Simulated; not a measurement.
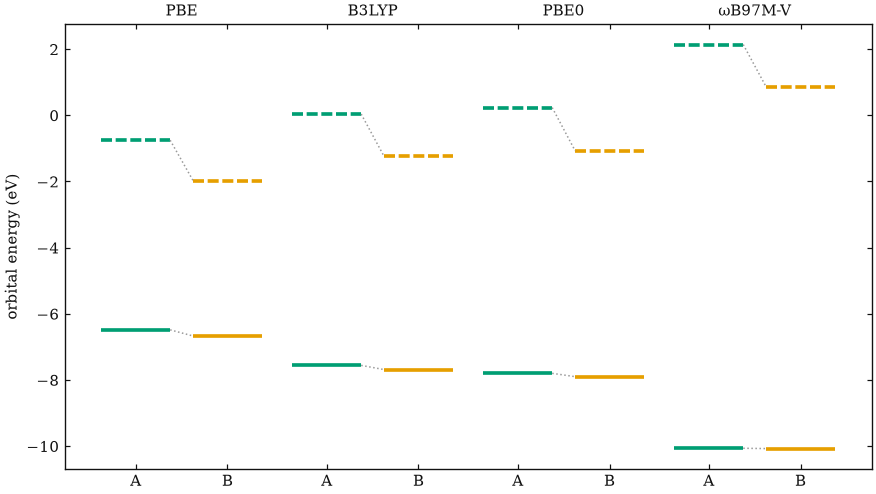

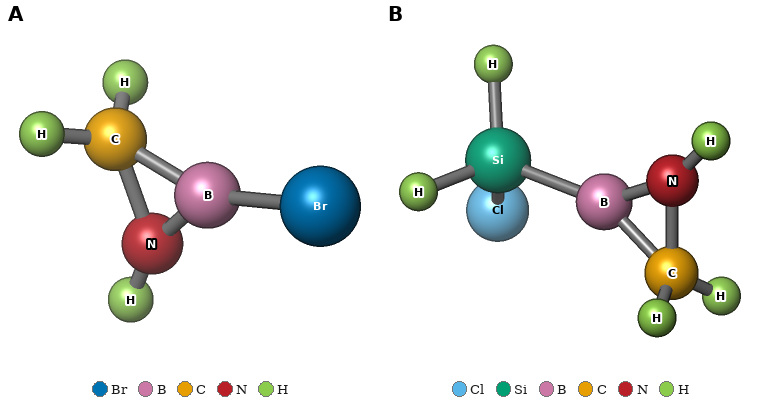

One change: A, CH₃BBrN (SMILES BrB1CN1), becomes B, CH₅BClNSi (SMILES Cl[SiH2]B1CN1). Br on B is replaced by SiH₂Cl (bound through Si). HOMO (solid) and LUMO (dashed) computed in def2-TZVPP at PBE0-D4/def2-TZVP geometries, both minima by their frequencies, gas phase. Empty levels above zero depend strongly on the basis.

### What does the change do to HOMO and LUMO?

PBE: the HOMO falls by 0.19 eV, the LUMO falls by 1.22 eV, and the separation goes from 5.73 to 4.70 eV. B3LYP: the HOMO falls by 0.13 eV, the LUMO falls by 1.28 eV, and the separation goes from 7.60 to 6.44 eV. PBE0: the HOMO falls by 0.10 eV, the LUMO falls by 1.31 eV, and the separation goes from 8.03 to 6.83 eV. ωB97M-V: the HOMO hardly moves, the LUMO falls by 1.28 eV, and the separation goes from 12.20 to 10.93 eV.

### Do the functionals agree on the effect?

They agree on the direction for both levels; the HOMO shift lies between −0.19 and −0.01 eV and the LUMO shift between −1.31 and −1.22 eV, while the separations themselves differ by up to 6.5 eV between functionals.

Note: one conformer of each flexible molecule.
